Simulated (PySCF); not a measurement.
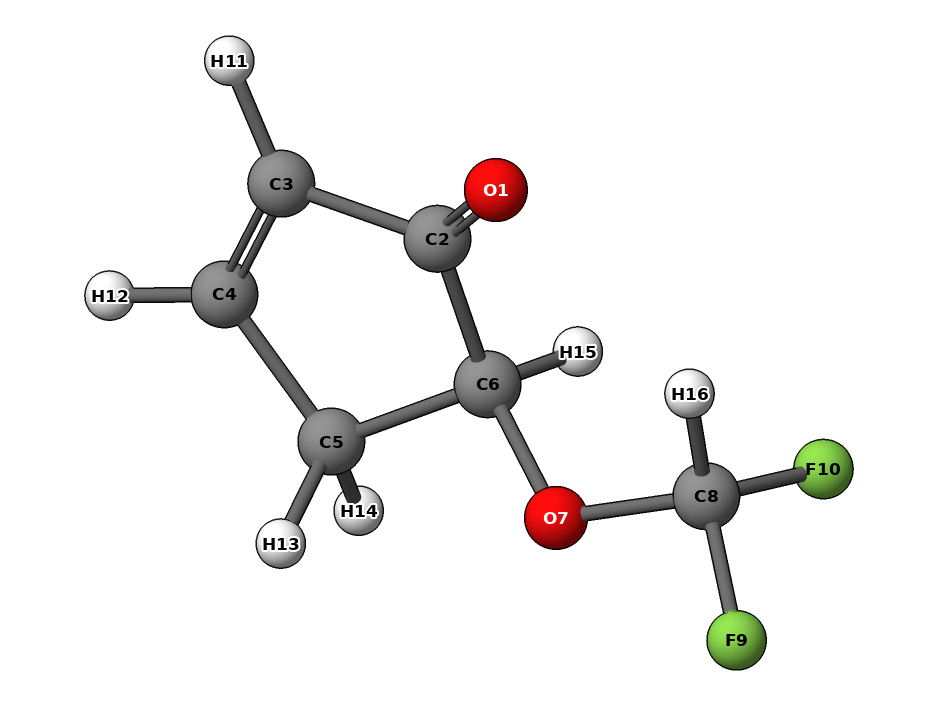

The questions are on isotropic NMR shieldings of the H atoms. Geometry: a frame of a GFN2-xTB molecular-dynamics simulation, not a minimum. Method: GIAO PBE0/pcSseg-1 NMR shielding, non-relativistic, gas phase (PySCF 2.14.0).

> Which H atom is the most shielded (lowest chemical shift)?

H14 (28.84 ppm).

> Which H atom is the least shielded (highest chemical shift)?

H16 (23.12 ppm).

> How wide is the range of H shifts?

5.72 ppm.

List the isotropic NMR shieldings of the H atoms.

| atom | σ (ppm) |
| --- | --- |
| H11 | 24.45 |
| H12 | 23.86 |
| H13 | 27.22 |
| H14 | 28.84 |
| H15 | 27.54 |
| H16 | 23.12 |

Run time: the PBE0/pcSseg-1 NMR shielding run behind this (16 atoms in its input) took 85 s of wall time on one thread (processor not recorded).
